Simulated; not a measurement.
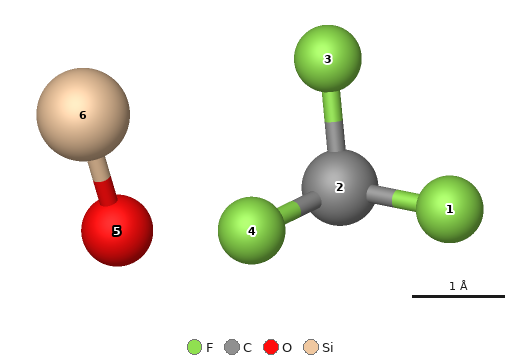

Fig. 1: The structure (ball-and-stick view, seen at a tilt; atoms are numbered from 1 in the order of the input). Bond lengths as drawn: C–F 1.42 Å and O–Si 1.51 Å.

# Single-point calculation, with input and output: CF3OSi (charge −1)

System: CF3OSi, charge −1, SMILES F[C-](F)F.O=[Si].
Method: wB97X/def2-SVPD, RKS.

The input
```yaml
basis:
  gaussian: {orbitals: def2-SVPD}
crystal:
  periodic: [false, false, false]
  atoms:
    - {symbol: F, position_ang: [-1.222120, 0.038800, 0.331920]}
    - {symbol: C, position_ang: [-0.066730, -0.100500, -0.481480]}
    - {symbol: F, position_ang: [0.670180, -1.034400, 0.293720]}
    - {symbol: F, position_ang: [0.618680, 1.096100, -0.144180]}
    - {symbol: O, position_ang: [1.858110, 0.272650, -2.699940]}
    - {symbol: Si, position_ang: [2.763450, -0.178480, -1.580520]}
total_charge: -1
hamiltonian: {xc: {name: wB97X}}
```

Run on 1 thread of Intel Xeon @ 2.70GHz, 189 GiB of memory available, shared host.

Launched with:
```bash
dft run molecule.yaml --threads 1 --pin off --max-ram 2610MiB --events-out events.jsonl --progress --plain --runs-dir runs
```

What the program printed
```
Functional definition: wB97X
  name "wB97X"
  parameter omega = 0.3/bohr
  parameter cx = 0.157706
  parameter cx1 = 0.726479
  parameter cx2 = 1.04760
  parameter cx3 = -5.70635
  parameter cx4 = 13.2794
  parameter css1 = -4.33879
  parameter css2 = 18.2308
  parameter css3 = -31.7430
  parameter css4 = 17.2901
  parameter cos1 = 2.37031
  parameter cos2 = -11.3995
  parameter cos3 = 6.58405
  parameter cos4 = -3.78132
  exchange = spin_sum(e_x_unif_sr(omega)*poly(b97_u_x, 1 - cx, cx1, cx2, cx3, cx4)) + cx*exact_x_sr(omega)
      + exact_x_lr(omega)
  correlation = spin_sum(e_c_pw_same_spin*poly(b97_u_same, 1, css1, css2, css3, css4))
      + integral(e_c_pw_opposite_spin*poly(b97_u_opposite, 1, cos1, cos2, cos3, cos4))
1146 factors; their error is unknown
433 factors; integrals over basis functions are off by at most 2.1e-5 eV
mean field evaluation 1: about -19092.7749 eV, gradient 5.3e1 eV
mean field evaluation 2: about -19080.5209 eV, gradient 9.6e1 eV
mean field evaluation 4: about -19098.5763 eV, gradient 3.9e0 eV
mean field evaluation 8: about -19098.6058 eV, gradient 8.7e-2 eV
mean field evaluation 16: about -19098.6579 eV, gradient 5.4e-4 eV
mean field -19098.65785776 eV, -701.8627307374 hartree, gradient 4.3e-5 eV, S^2 0.000000; 0 other end points of the search recorded, 0 dependent functions left out
reference -19098.65782217 eV, -701.8627294295 hartree; 28, 28 occupied and 108, 108 virtual orbitals, 1146 factors
Total energy: -19098.65782217 eV, -701.8627294295 hartree
```

Summary

```tsv
quantity	value
outcome	converged
total energy	−701.862729 hartree
basis functions	136
SCF solution under orbital rotations	stable
wall time	12 s
peak memory	0.34 GiB
```
